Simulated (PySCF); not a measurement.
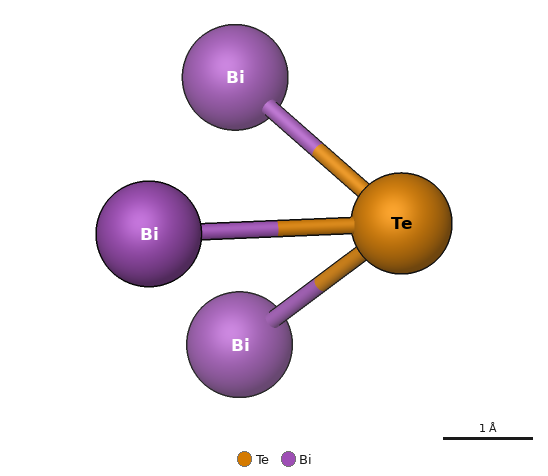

Ball-and-stick drawing of a structure. Every bond is drawn as one stick, whatever its order.

Charge +1, singlet. The geometry was computed by an optimisation with PBE/def2-SVP with core potentials.

Give the formula.

Answer. Bi3Te(+), 4 atoms: 3 bismuth and 1 tellurium.

What is the point group of this geometry?

Answer. C3v.

How many atoms are distinct by symmetry?

Answer. 2: 1 Te, 3 Bi.

The run behind this (4 atoms in its input) took 35 s of wall time on 4 threads (processor not recorded).
